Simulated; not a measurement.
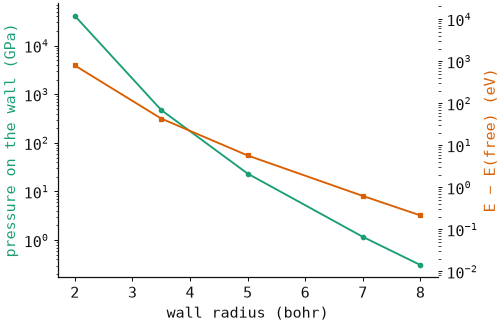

Atomic moscovium (Mc); electrons: [Rn] 5f14 6d10 7s2 7p3. It is put inside a hard spherical wall of varying radius. Method: scalar-relativistic Kohn-Sham, PBE, spin-unpolarised, spherical densities, finite nucleus; computed with the in-house radial solver. The plot shows the pressure on the wall (left axis) and the energy above the free species (right axis).

Question: Read the pressure and the energy cost of confinement.

Answer: The pressure grows from 0.31 GPa at 8 bohr through 23 GPa at 5 bohr to 41000 GPa at 2 bohr, and the energy above the free species from 0.215 eV through 5.73 eV to 792.6 eV. The pressure is −dE/dV with V = 4πR³/3.

Timing: 7 timed runs behind this took 0.18 to 0.24 s of wall time each (median 0.21 s), on one thread (processor not recorded).
